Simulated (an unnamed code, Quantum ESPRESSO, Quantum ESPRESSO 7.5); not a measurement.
**F-SnSn-F chair, 1 layer: biaxial strain by an ASE script**

How do the band edges of F-SnSn-F chair, 1 layer move against the vacuum when the sheet is stretched?

Main program and level: Quantum ESPRESSO 7.5; plane-wave DFT, PBE, GBRV ultrasoft pseudopotentials (geometry by the unnamed code with PAW datasets; geometry under PBE).

## Step 1: Set-up

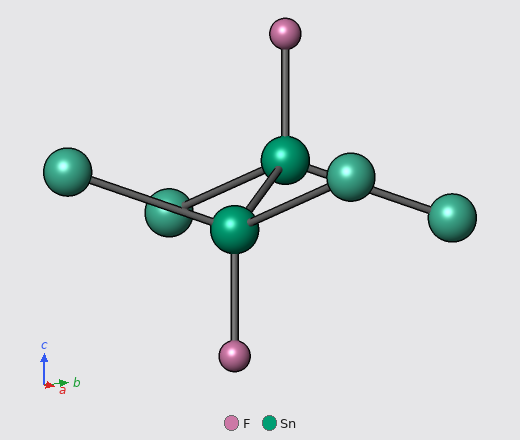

The starting structure, seen from the side, with the c axis up (fluorine pink, tin teal). Some periodic images of atoms are drawn too.

The cell holds 4 atoms: 2 F and 2 Sn. Its edges and angles: a = 4.587 Å, b = 4.587 Å, c = 19.847 Å, α = 90.0°, β = 90.0°, γ = 120.0°. Vacuum lies along c.

This sheet is a model structure: its symmetry is held, and its stability is not tested here.

## Step 2: Geometry from the unnamed code

The geometry comes first, from a plane-wave PAW code, so that the later runs on this slab share one structure.

input.yaml

```yaml
crystal:
  lattice:
    - [4.587, 0.0, 0.0]
    - [-2.2935, 3.9724585272, 0.0]
    - [0.0, 0.0, 19.8466666667]
  atoms:
    - { symbol: F, position: [0.6666666667, 0.3333333333, 0.377897212] }
    - { symbol: Sn, position: [0.6666666667, 0.3333333333, 0.47665435] }
    - { symbol: Sn, position: [0.3333333333, 0.6666666667, 0.52334565] }
    - { symbol: F, position: [0.3333333333, 0.6666666667, 0.622102788] }
kpoints:
  mp_grid: { grid: [6, 6, 1] }
hamiltonian:
  xc: pbe
scf:
  occupations: { method: fermi_dirac, width: 0.05 }
  convergence: { dr2_threshold: 1.0e-08 }
efield:
  axis: 3
  dipole_correction: true
  ramp_position: 0.97
  ramp_width: 0.04
relax:
  f_tol: 0.01
  cell: { fix: [c, alpha, beta] }
output:
  write_potential: true
  write_density: true
  volumetric_format: npy
```

On the command line:

```
dft run input.yaml --threads 4 --pin off --max-ram 8192MiB --backend cpu --events-out ev --progress --plain --runs-dir out
```

Numbers of over 12 decimals in the logs are rounded to 6 here.

Log:

```text
Warning: relax.cell: scf.convergence.dr2_threshold = 1e-8 eV is looser than the 4e-10 eV advised for a relaxation that steers and ends on the stress (1e-10 eV for each atom of the cell: 4). What an SCF threshold leaves in a stress goes as its square root, and in the free energy as the threshold itself, and one threshold admits the most on a small cell: [figures from the program's tests cut] Set scf.convergence.dr2_threshold to 4e-10 eV or tighter. The threshold is an SCF's pass mark: one that does not reach it within its budget of iterations ends unconverged, or closes short of it on a stop that the run arms, and scf.convergence.dr2_threshold's page says what that costs each kind of run
Engine: dft, aarch64-unknown-linux-gnu
Pseudopotentials: kind: paw
Pseudopotential: F, paw, valence charge 7, recommended cutoff 420 eV (normal), F.paw
Pseudopotential: Sn, paw, valence charge 14, recommended cutoff 420 eV (normal), Sn.paw
Functional definition: PBE
  parameter kappa = 0.804
  parameter beta = 0.066725
  exchange = pbe_x(kappa = kappa, mu = beta*pi^2/3)
  correlation = pbe_c(beta = beta)
Crystal: 4 atoms, lattice volume = 361.639 Å³
Basis set: ecut = 420 eV, 7153 PW (Γ), exchange–correlation on 64×64×270 points (8 copies of the dense FFT grid, shifted against one another)
Bands: 26, of which v1, the nominal top of the filled ones, is band 21 counted from 1 (20 counted from 0)
Symmetry: 6 space group operations
k-points: 7 of 36 (time reversal used)
Non-local potential: F, projectors of the file, l = 0: 2, l = 1: 2, l = 2: 1
Non-local potential: Sn, projectors of the file, l = 0: 2, l = 1: 2, l = 2: 2, l = 3: 2
PAW form: soft (Blöchl's): semilocal exchange-correlation on the pseudo side does not see the compensation charge
PAW one-centre angular grid: F, 110 points (default); XC on 64 Gauss nodes
PAW one-centre angular grid: Sn, 590 points (default); XC on 64 Gauss nodes
Initial density: superposition of atomic densities (neutral atoms: chi_scale 0, normalization atom), corrected by the library's trained network
Initial wavefunctions: pseudopotential atomic-orbital guess
Functional: x = pbe(κ = 0.804, μ = 0.219515), c = pbe(β = 0.066725)
SCF iter   1: F=—  HF=-13664.627387 eV  |F-HF|=—  |Δ(HF+E_count)|=         —  Δρ=4.03e-3  dr2=1.10e-1  ethr=1.77e-3  p=-0.000 e·Å  D=-5.90e-5 V/Å  ΔV_dip=0.00 eV  dr2_dipole=3.72e-8  V_vac-E_F(+/−)=7.12/7.12 eV  ⟨swp⟩=11.0  Hψ=1154  notcnv=0
efield: sawtooth ramp at fractional position 0.9700 (set: `efield.ramp_position`, or a place that a band, a saddle search or an elastic batch's reference lends), width 0.0400; the density the first Hamiltonian is built on has a dipole p = -0.000 e·Å; the dipole correction subtracts the counter field D = -5.90e-5 V/Å, which shifts the + side's vacuum level by +0.00 eV against the − side's; the planar-averaged density in the ramp window peaks in size at 4.1e-6 e/Å³
preconditioner: auto → LDOS  [insulator: Δε(μ)=0.255 eV  Ē_g=18.067 eV  σ=0.050 eV  W_gap=0.85  n_scr=54 (ndim 8)  ℏωp=12.7 eV  f_vac=0.712  D(μ)=0.21/eV (n_scr^D=2)  ε∞_Penn≈1.5  β→1.0]
SCF iter   2: F=—  HF=-13664.645654 eV  |F-HF|=—  |Δ(HF+E_count)|=   1.83e-2  Δρ=7.57e-3  dr2=2.04e-1  ethr=2.62e-4  p=-0.000 e·Å  D=-1.95e-4 V/Å  ΔV_dip=0.00 eV  dr2_dipole=8.33e-7  V_vac-E_F(+/−)=6.37/6.37 eV  ⟨swp⟩=3.9  Hψ=497  notcnv=0  defer=2
SCF iter   3: F=—  HF=-13664.595651 eV  |F-HF|=—  |Δ(HF+E_count)|=   5.00e-2  Δρ=5.68e-4  dr2=1.34e-3  ethr=2.62e-4  p=-0.000 e·Å  D=-6.48e-5 V/Å  ΔV_dip=0.00 eV  dr2_dipole=4.83e-8  V_vac-E_F(+/−)=6.61/6.61 eV  ⟨swp⟩=3.4  Hψ=357  notcnv=0  defer=2
SCF iter   4: F=—  HF=-13664.595349 eV  |F-HF|=—  |Δ(HF+E_count)|=   3.02e-4  Δρ=1.42e-4  dr2=8.15e-5  ethr=3.20e-6  p=0.000 e·Å  D=9.71e-7 V/Å  ΔV_dip=-0.00 eV  dr2_dipole=1.98e-9  V_vac-E_F(+/−)=6.66/6.66 eV  ⟨swp⟩=2.0  Hψ=343  notcnv=0  defer=2
SCF iter   5: F=—  HF=-13664.595712 eV  |F-HF|=—  |Δ(HF+E_count)|=   3.63e-4  Δρ=4.06e-5  dr2=3.25e-6  ethr=1.94e-7  p=-0.000 e·Å  D=-9.32e-6 V/Å  ΔV_dip=0.00 eV  dr2_dipole=2.72e-9  V_vac-E_F(+/−)=6.66/6.66 eV  ⟨swp⟩=2.0  Hψ=328  notcnv=0  defer=2
SCF iter   6: F=—  HF=-13664.595815 eV  |F-HF|=—  |Δ(HF+E_count)|=   1.03e-4  Δρ=6.08e-6  dr2=8.37e-8  ethr=7.73e-9  p=0.000 e·Å  D=3.49e-6 V/Å  ΔV_dip=-0.00 eV  dr2_dipole=1.42e-9  V_vac-E_F(+/−)=6.66/6.66 eV  ⟨swp⟩=2.0  Hψ=328  notcnv=0  defer=2
SCF iter   7: F=—  HF=-13664.595816 eV  |F-HF|=—  |Δ(HF+E_count)|=   4.54e-7  Δρ=2.58e-6  dr2=2.87e-8  ethr=2.38e-11  p=-0.000 e·Å  D=-8.91e-6 V/Å  ΔV_dip=0.00 eV  dr2_dipole=3.12e-9  V_vac-E_F(+/−)=6.66/6.66 eV  ⟨swp⟩=10.1  Hψ=1275  notcnv=0
SCF iter   8: F=-13664.595816 eV  HF=-13664.595816 eV  |F-HF|=5.64e-9  |Δ(HF+E_count)|=   2.67e-8  Δρ=6.42e-7  dr2=1.69e-9  ethr=2.38e-11  p=0.000 e·Å  D=4.65e-7 V/Å  ΔV_dip=-0.00 eV  dr2_dipole=2.08e-10  V_vac-E_F(+/−)=6.66/6.66 eV  ⟨swp⟩=9.1  Hψ=1201  notcnv=0
SCF 1 converged in 8 iterations: F = -13664.595816 eV  dr2 = 1.69e-9
  greatest PAW one-centre occupation: 0.992 electrons in one spin orbital (limit 2), on the Sn atom at site 1 (counted from 0), in its partial waves of l = 2
relax step   1: F+E_penalty+E_count = -13664.59581560 eV  Δ(F+E_penalty+E_count) = +0.000e0 eV  max|allowed force component| = 2.418e-1 eV/Å  Δτ_max = 0.0000 Å  P = +0.723 GPa  Ω = 361.639 Å³  fix = [c, alpha, beta]  reactions: c -0.600 GPa  (8 SCF iters, accepted)
Crystal: 4 atoms, lattice volume = 389.383 Å³
Basis set: ecut = 420 eV, 7513 PW (Γ), exchange–correlation on 64×64×270 points (8 copies of the dense FFT grid, shifted against one another)
Initial density: handed on by an earlier stage of this run
Initial wavefunctions: those handed on with the density
iter 1 solved again at ethr=9.48e-4 eV; its pass at ethr=3.10e-3 eV (dr2=3.98e-1 eV) is discarded
SCF iter   1: F=—  HF=-13664.914116 eV  |F-HF|=—  |Δ(HF+E_count)|=         —  Δρ=1.70e-2  dr2=3.98e-1  ethr=9.48e-4  p=0.000 e·Å  D=1.80e-6 V/Å  ΔV_dip=-0.00 eV  dr2_dipole=7.64e-11  V_vac-E_F(+/−)=7.09/7.09 eV  ⟨swp⟩=1.0  Hψ=1260  notcnv=0
efield: sawtooth ramp at fractional position 0.9700 (set: `efield.ramp_position`, or a place that a band, a saddle search or an elastic batch's reference lends), width 0.0400; the density the first Hamiltonian is built on has a dipole p = 0.000 e·Å; the dipole correction subtracts the counter field D = 1.80e-6 V/Å, which shifts the + side's vacuum level by -0.00 eV against the − side's; the planar-averaged density in the ramp window peaks in size at 8.2e-7 e/Å³
[...]
relax step   7: F+E_penalty+E_count = -13664.96827700 eV  Δ(F+E_penalty+E_count) = -7.441e-2 eV  max|allowed force component| = 2.633e-3 eV/Å  Δτ_max = 0.0000 Å  P = +0.228 GPa  Ω = 415.910 Å³  fix = [c, alpha, beta]  reactions: c -0.002 GPa  stress off target by 3.42e-1 GPa on what of the cell is left free  SCF on the basis re-selected at this cell (its energy is not comparable with the rows above)  (6 SCF iters)
relax step   8: F+E_penalty+E_count = -13664.97862463 eV  Δ(F+E_penalty+E_count) = -1.035e-2 eV  max|allowed force component| = 8.077e-3 eV/Å  Δτ_max = 0.0153 Å  P = +0.077 GPa  Ω = 427.493 Å³  energy of the carried Pulay correction = -5.857e-3 eV  fix = [c, alpha, beta]  reactions: c +0.004 GPa  (7 SCF iters, accepted)
relax step   9: F+E_penalty+E_count = -13664.97432030 eV  Δ(F+E_penalty+E_count) = +4.304e-3 eV  max|allowed force component| = 5.224e-2 eV/Å  Δτ_max = 0.0251 Å  P = +0.018 GPa  Ω = 435.510 Å³  energy of the carried Pulay correction = -1.071e-2 eV  fix = [c, alpha, beta]  reactions: c +0.064 GPa  (7 SCF iters, accepted)
relax step  10: F+E_penalty+E_count = -13664.97701538 eV  Δ(F+E_penalty+E_count) = -2.695e-3 eV  max|allowed force component| = 1.962e-3 eV/Å  Δτ_max = 0.0203 Å  P = +0.000 GPa  Ω = 433.805 Å³  energy of the carried Pulay correction = -9.616e-3 eV  fix = [c, alpha, beta]  reactions: c +0.006 GPa  (7 SCF iters, accepted)
iter 1 solved again at ethr=2.43e-7 eV; its pass at ethr=3.10e-3 eV (dr2=1.02e-4 eV) is discarded
SCF iter   1: F=—  HF=-13664.987738 eV  |F-HF|=—  |Δ(HF+E_count)|=         —  Δρ=1.89e-4  dr2=2.42e-5  ethr=2.43e-7  p=0.000 e·Å  D=2.82e-6 V/Å  ΔV_dip=-0.00 eV  dr2_dipole=2.14e-14  V_vac-E_F(+/−)=6.90/6.90 eV  ⟨swp⟩=3.9  Hψ=1550  notcnv=0
efield: sawtooth ramp at fractional position 0.9700 (set: `efield.ramp_position`, or a place that a band, a saddle search or an elastic batch's reference lends), width 0.0400; the density the first Hamiltonian is built on has a dipole p = 0.000 e·Å; the dipole correction subtracts the counter field D = 2.82e-6 V/Å, which shifts the + side's vacuum level by -0.00 eV against the − side's; the planar-averaged density in the ramp window peaks in size at 2.1e-6 e/Å³
preconditioner: auto → LDOS  [insulator: Δε(μ)=1.005 eV  Ē_g=16.855 eV  σ=0.050 eV  W_gap=0.51  n_scr=52 (ndim 8)  ℏωp=11.0 eV  f_vac=0.740  D(μ)=0.58/eV (n_scr^D=2)  ε∞_Penn≈1.4  β→1.0]
SCF iter   2: F=—  HF=-13664.987838 eV  |F-HF|=—  |Δ(HF+E_count)|=   9.97e-5  Δρ=1.44e-4  dr2=5.26e-5  ethr=5.76e-8  p=0.000 e·Å  D=2.79e-6 V/Å  ΔV_dip=-0.00 eV  dr2_dipole=3.75e-14  V_vac-E_F(+/−)=6.90/6.90 eV  ⟨swp⟩=2.3  Hψ=337  notcnv=0
SCF iter   3: F=—  HF=-13664.987827 eV  |F-HF|=—  |Δ(HF+E_count)|=   1.11e-5  Δρ=4.20e-5  dr2=5.09e-6  ethr=5.76e-8  p=0.000 e·Å  D=2.81e-6 V/Å  ΔV_dip=-0.00 eV  dr2_dipole=3.84e-14  V_vac-E_F(+/−)=6.90/6.90 eV  ⟨swp⟩=2.1  Hψ=331  notcnv=0
SCF iter   4: F=—  HF=-13664.987817 eV  |F-HF|=—  |Δ(HF+E_count)|=   1.00e-5  Δρ=7.18e-6  dr2=1.52e-7  ethr=1.21e-8  p=0.000 e·Å  D=2.66e-6 V/Å  ΔV_dip=-0.00 eV  dr2_dipole=8.77e-14  V_vac-E_F(+/−)=6.90/6.90 eV  ⟨swp⟩=2.0  Hψ=228  notcnv=0
SCF iter   5: F=-13664.987817 eV  HF=-13664.987817 eV  |F-HF|=7.22e-10  |Δ(HF+E_count)|=   1.14e-7  Δρ=9.25e-7  dr2=2.04e-9  ethr=2.38e-11  p=0.000 e·Å  D=2.76e-6 V/Å  ΔV_dip=-0.00 eV  dr2_dipole=3.48e-14  V_vac-E_F(+/−)=6.90/6.90 eV  ⟨swp⟩=9.6  Hψ=1377  notcnv=0
SCF 11 converged in 5 iterations: F = -13664.987817 eV  dr2 = 2.04e-9
relax step  11: F+E_penalty+E_count = -13664.98781691 eV  Δ(F+E_penalty+E_count) = -1.080e-2 eV  max|allowed force component| = 2.521e-3 eV/Å  Δτ_max = 0.0000 Å  P = +0.012 GPa  Ω = 433.805 Å³  fix = [c, alpha, beta]  reactions: c -0.004 GPa  stress off target by 2.07e-2 GPa on what of the cell is left free  SCF on the basis re-selected at this cell (its energy is not comparable with the rows above)  (5 SCF iters)
basis re-selected at this cell: Δ(F+E_penalty+E_count) = -1.080e-2 eV, ΔP = +0.012 GPa vs the last step (what re-selecting the basis moved, of the pressure what is left beyond the Pulay correction that the steps carried, after the strain that the cell walked since its last selection, with what the two solves' SCF thresholds leave and, on support functions, any second-order correction that the steps lacked; it is no m [...]
WARN: The output density's exchange-correlation potential varies sharply where the density is thin. Do not read a vacuum level from v_tot or v_xc, or from such a field of the output density. On a cell that repeats whose density bears no net charge and no dipole along the vacuum's axis use v_es (v_loc + v_h of the components); under efield.dipole_correction with no amplitude use v_es + v_field, which holds any externa [...]
SCF converged after 5 iterations
Free energy (F): -13664.987817 eV
Harris-Foulkes:  -13664.987817 eV  (|F-HF|=7.22e-10)
Internal energy: -13664.983536 eV  (E = F + TS)
E sigma→0 (E₀):  -13664.985676 eV
Entropy (-TS):   -0.004281 eV (-1.070 meV/atom)
Fermi energy:    -4.143278 eV
Dipole field:    D = 0.000003 V/Å  (p = 0.000006 e·Å, saw-weighted, corrected)
Work function:   Φ+ = 6.9021 eV   Φ− = 6.9021 eV
Levels:          The Fermi level and band energies are counted from a zero that moves with the ramp; work functions are not
--- Per-component energies (eV) ---
  E_band       = -755.812826
  E_kinetic    = 782.789312
  E_local      = -18415.774227  (includes V_loc(G=0)·N_el)
  E_nonlocal   = 82.804272
  E_hartree    = 9016.707711
  E_xc         = -921.489349
  E_vxc        = -392.354770  (∫ρ·V_xc dr)
  E_paw        = -8676.135222  (= ΣΔE_a)
  E_vpaw       = -846.693761  (= ΣTr[D̂ρ^β])
  E_aug_tail   = 0.004093  (compensation charges beyond the density's cutoff)
  E_efield     = 0.000000  (sawtooth field / dipole correction)
  E_vefield    = -0.000022  (∫n·V_field dr)
  E_ewald      = 4466.109872
  E_smearing   = -0.004281  (= −TS)
  E_closure    = 0.000000  (closes the sum)
  Σ components = -13664.987817   (vs F -13664.987817, Δ=0.00e0)
--- Forces (eV/Å), atoms counted from 1 ---
  atom   1  F      0.00000000     0.00000000     0.00251646
  atom   2  Sn     0.00000000     0.00000000    -0.00048604
  atom   3  Sn     0.00000000    -0.00000000     0.00048994
  atom   4  F      0.00000000    -0.00000000    -0.00252088
  max |Σ_I F_I| component: 5.15e-7 eV/Å
--- Stress (GPa, compression-positive) ---
        0.020707       0.000000      -0.000000
        0.000000       0.020707      -0.000000
       -0.000000      -0.000000      -0.003914
  P = ⅓ Tr σ = 0.0125 GPa (0.125 kbar)
--- Band table (eV; the first three rows and the last of 7) ---
  k-point 0: bands = [... 17 lower, -7.4307, -7.4307, -4.9968, -4.1457, -4.1457, -2.2508, -0.7926, -0.7926, ... 1 higher]
  k-point 1: bands = [... 17 lower, -7.4277, -7.3982, -6.0445, -4.4196, -3.1405, -2.0280, -0.6805, -0.1009, ... 1 higher]
  k-point 2: bands = [... 17 lower, -7.4255, -7.3300, -6.7986, -4.8114, -2.8420, -1.5112, 0.7824, 1.0040, ... 1 higher]
  k-point 6: bands = [... 17 lower, -7.4508, -7.1533, -7.1533, -5.6682, -0.3833, -0.3833, -0.0489, -0.0489, ... 1 higher]
--- Relaxed structure (9 steps of the walk, 9 accepted, 2 SCFs on fresh bases) ---
  F+E_penalty+E_count = -13664.98781691 eV   max|allowed force component| = 2.521e-3 eV/Å   (the final SCF, on the basis selected at the relaxed cell)
  cell:  # Å, volume = 433.8047 Å³
    - [5.023865, 0.0, 0]
    - [-2.511933, 4.350795, 0]
    - [0, 0, 19.8466666667]
  atoms:
    - { symbol: F, position: [0.666667, 0.333333, 0.387822] }
    - { symbol: Sn, position: [0.666667, 0.333333, 0.486757] }
    - { symbol: Sn, position: [0.333333, 0.666667, 0.513243] }
    - { symbol: F, position: [0.333333, 0.666667, 0.612178] }
```

Run time: 31 s. Hardware: 4 threads of Arm Neoverse N1, shared host; peak memory 0.68 GiB.

Step by step:

```tsv
step	energy less that of the first step (eV)	largest force component (eV/Å)	pressure (GPa)	volume (Å³)
1	0.0000	0.2418	0.72	361.64
2	-0.2278	0.1347	0.73	389.38
3	-0.2805	0.1172	-0.27	426.91
4	-0.2977	0.0373	-0.04	416.46
5	-0.2981	0.0115	-0.03	415.87
6	-0.2980	0.0002	-0.04	415.91
7*	-0.3725	0.0026	0.23	415.91
8	-0.3828	0.0081	0.08	427.49
9	-0.3785	0.0522	0.02	435.51
10	-0.3812	0.0020	0.00	433.80
11*	-0.3920	0.0025	0.01	433.80
```

Relaxation steps marked * repeat the geometry before them on a plane-wave basis chosen anew for their cell, so energy and pressure can jump there.

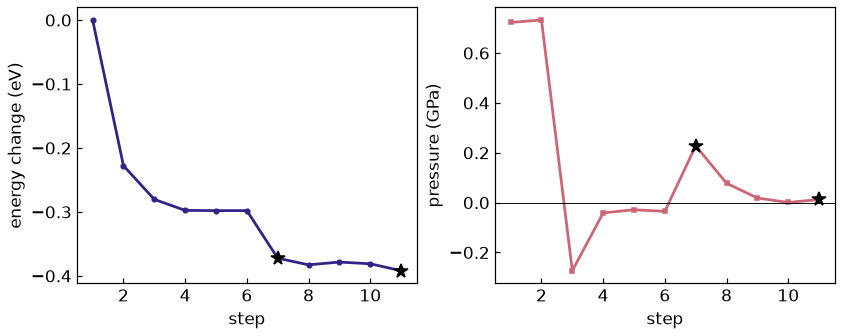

Energy and pressure along the relaxation. Stars mark steps on a basis chosen anew.

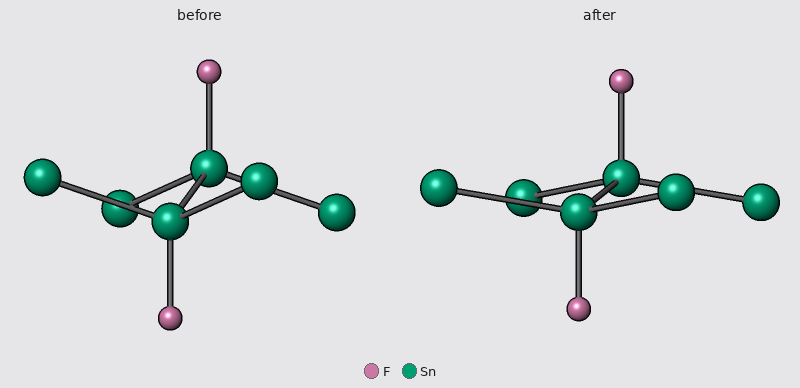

Before and after, at one scale.

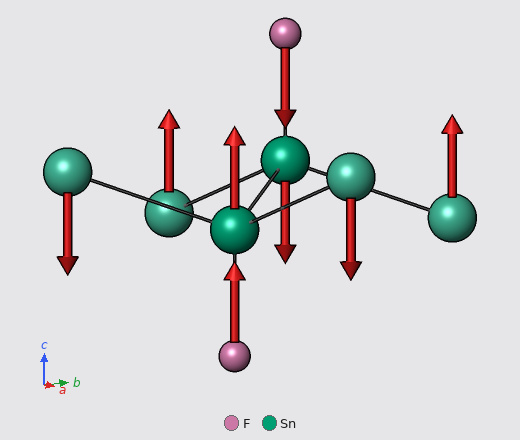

Displacements in the relaxation, exaggerated, measured against the changing cell; the longest in the cell stands for 0.20 Å. Some periodic images of atoms are drawn too.

```tsv
cell as run	before	after	change
a (Å)	4.587	5.024	+9.5 %
b (Å)	4.587	5.024	+9.5 %
```

The atoms that moved most (Å, along periodic axes as changes of fractional coordinates times the final cell, across vacuum about the mean position):

```tsv
atom	dx	dy	dz	length
Sn3	0.000	0.000	-0.201	0.201
Sn2	0.000	0.000	0.201	0.201
F1	0.000	0.000	0.197	0.197
F4	0.000	0.000	-0.197	0.197
```

The relaxed structure:

```xyz
4
Lattice="5.0239 0.0000 0.0000 -2.5119 4.3508 0.0000 0.0000 0.0000 19.8467" Properties=species:S:1:pos:R:3
F     2.5119    1.4503    7.6970
Sn    2.5119    1.4503    9.6605
Sn    0.0000    2.9005   10.1862
F     0.0000    2.9005   12.1497
```

Read from the output:

```
free energy                     : -13664.9878 eV
energy at zero smearing         : -13664.9857 eV
smearing term TS                : 0.004281 eV
Fermi energy                    : -4.143 eV
symmetry operations             : 6
work function of the upper face : 6.902 eV
work function of the lower face : 6.902 eV
dipole along the normal         : 6.21e-6 e·Å
```

[end of part 1 of 2]

[Logs are printed without paths, hosts, clocks, repeated set-up lines and the standing remarks that a program may print on its own settings, such as how far it seeks lower states.]

[Hosts, paths, dates, database ids (printed as entryN), source tags and the programs' standing remarks are cut or masked in the printed files.]

[Maps of the electrostatic potential energy from the unnamed code leave out the sawtooth potential of an applied field or a dipole correction, so their vacuum need not be flat; planar profiles and work functions include it.]
